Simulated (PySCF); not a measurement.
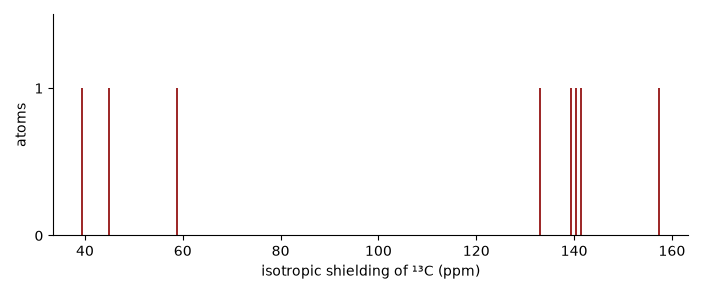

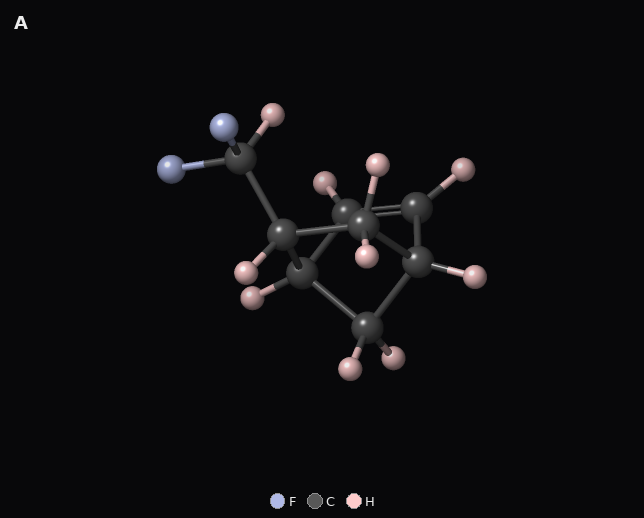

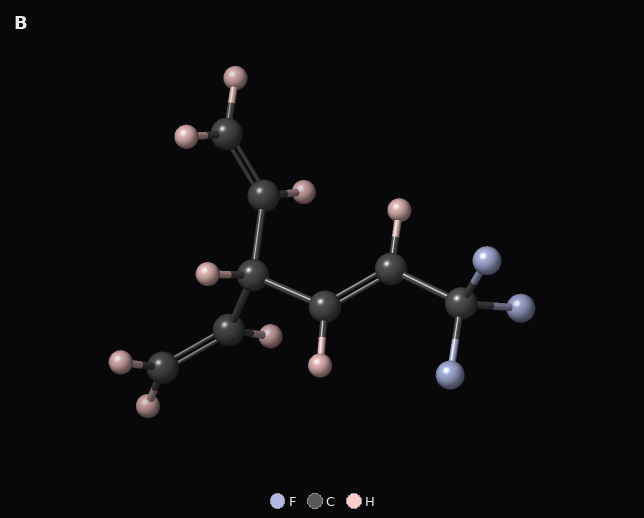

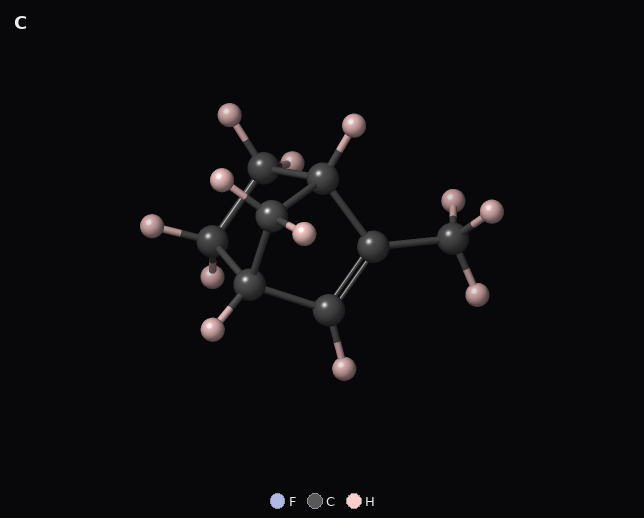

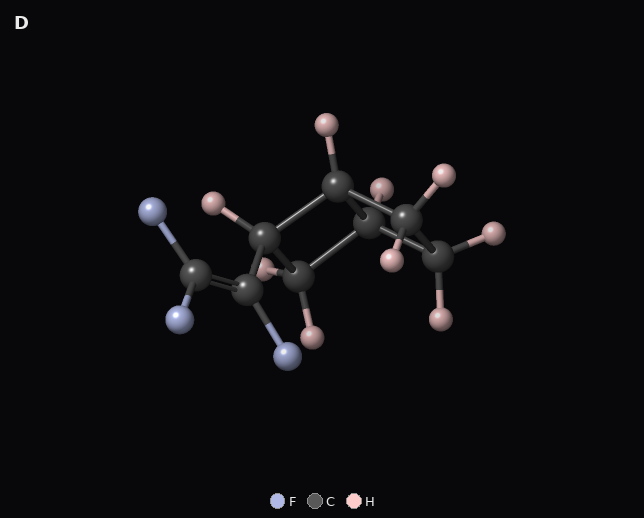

The sticks are computed shieldings of one of the molecules, for one fixed geometry (GFN2-xTB) with near-equal lines merged to their mean. Low shielding means a high chemical shift. Method: GIAO PBE0/pcSseg-1 NMR shielding, non-relativistic, gas phase (PySCF 2.14.0).

> Match the spectrum to a structure.

A, `FC(F)[C@@H]1C[C@@H]2C=C[C@H]1C2`. Its 8 C atoms give lines at 39.4, 44.9, 58.8, 133.1, 139.4, 140.4, 141.4, 157.4 ppm.

Run times: 4 timed runs behind this (PBE0/pcSseg-1 NMR shielding; inputs of 20 atoms) took 36 to 55 s of wall time each, on one thread (processor not recorded).
